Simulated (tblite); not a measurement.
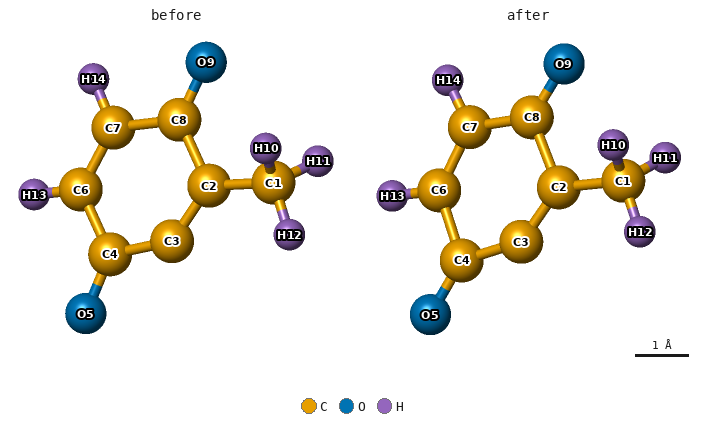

The structure of C7H5O2 (multiplicity 2) before (left) and after (right) a relaxation, at one scale.

Style: ball-and-stick. Shown at a tilt.

Computed with GFN2-xTB geometry optimisation, gas phase (tblite). 

**Summarise the run.**

O5 moves most after the best rigid fit: 0.17 Å. Largest moves by element: O 0.17 Å, H 0.16 Å, C 0.15 Å. Some distances before and after: C7–C8 1.511 → 1.424 Å, C3–C4 1.420 → 1.387 Å, C2–C8 1.507 → 1.539 Å, C2–C3 1.311 → 1.295 Å. Among the angles between lasting bonds that change: C3–C4–O5 122.6° → 136.2°, C3–C4–C6 112.4° → 100.5°, C4–C6–C7 118.9° → 128.5°. After 29 geometry steps the energy has fallen by 34.4 kJ/mol. The run took 0.19 s on 1 thread of Arm Neoverse V1, on a shared host.
